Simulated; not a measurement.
# The potential across In₂Te₂ monolayer

In₂Te₂ monolayer between vacuum on both sides (PBE-D3(BJ), 12 × 12 k-points in the plane). The curve is the electrostatic potential energy of an electron, averaged over planes parallel to the surface; zero is the valence edge.

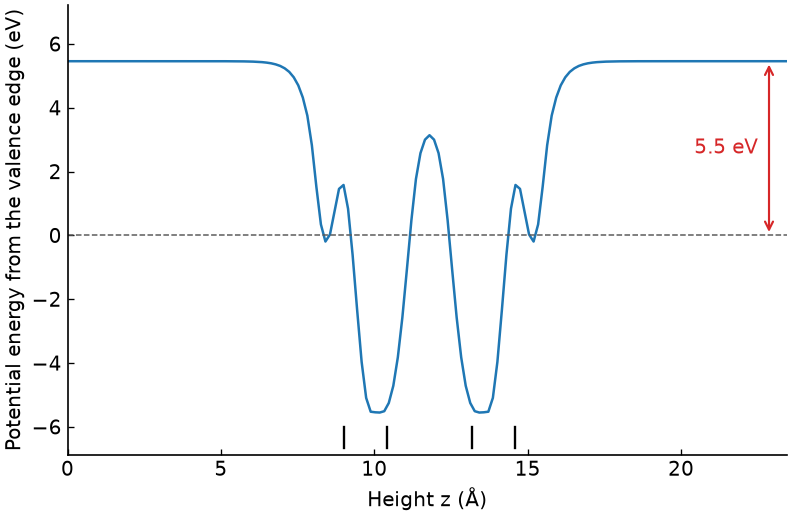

Away from the layers the potential is flat, and its height above the valence edge is the ionisation energy: 5.5 eV on both faces. The ticks at the foot mark the four atomic layers, 5.6 Å from the first to the last. Near the atoms the curve depends on how their cores are smoothed; only its flat parts count here. PBE puts the valence edge too high as a rule, so measured ionisation energies tend to be larger. The sheet is a model: the run doesn't tell whether it can be made.

Values given without a source come from calculations.

Measured cost: 30 s on 2 threads of Arm Neoverse V1, shared host (SCF, bands and DOS, PBE-D3(BJ), InTe, 4 atoms, k-mesh 12×12×1, cutoff 420 eV).
